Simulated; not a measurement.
# Zone-centre vibrations of SrO

A single layer of SrO with a square cell, 2.5 Å from its lowest to its highest nuclei; a = 3.535 Å in the plane. Zone-centre modes computed with PBEsol by linear response (a plane-wave cutoff of 420 eV and 8 × 8 × 1 k-points). Each line is drawn with a width of 12 cm⁻¹, chosen for the plot; the lines are those of transverse modes.

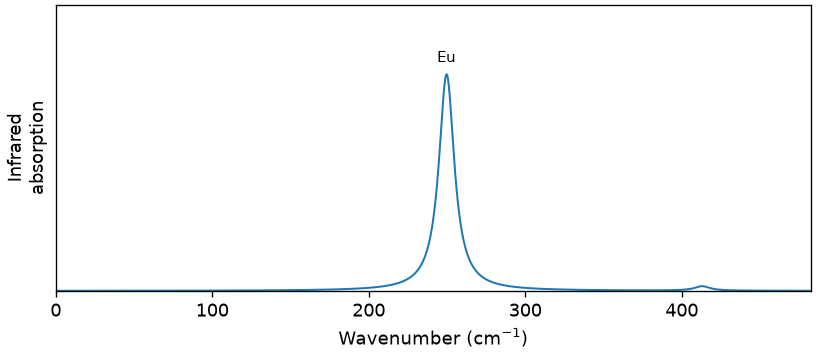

Of the 12 modes at the zone centre three are acoustic. The other 9 lie at six frequencies. The strongest infrared line is the Eu one at 249.7 cm⁻¹. Away from the zone centre this structure has imaginary frequencies with PBEsol, so it isn't stable at this level.

| frequency (cm⁻¹) | modes | symmetry | infrared (strongest = 100) |
| --- | --- | --- | --- |
| 107.8 | 2 | Eg | 0 |
| 176.7 | 1 | A1g | 0 |
| 249.7 | 2 | Eu | 100 |
| 259.2 | 2 | Eg | 0 |
| 309.2 | 1 | A1g | 0 |
| 413.0 | 1 | A2u | 2.1 |

Measured cost: 67 s on 8 threads of Intel Xeon at 2.70GHz, shared host (DFPT phonons, PBEsol, SrO, 4 atoms, k-mesh 8×8×1, cutoff 420 eV).
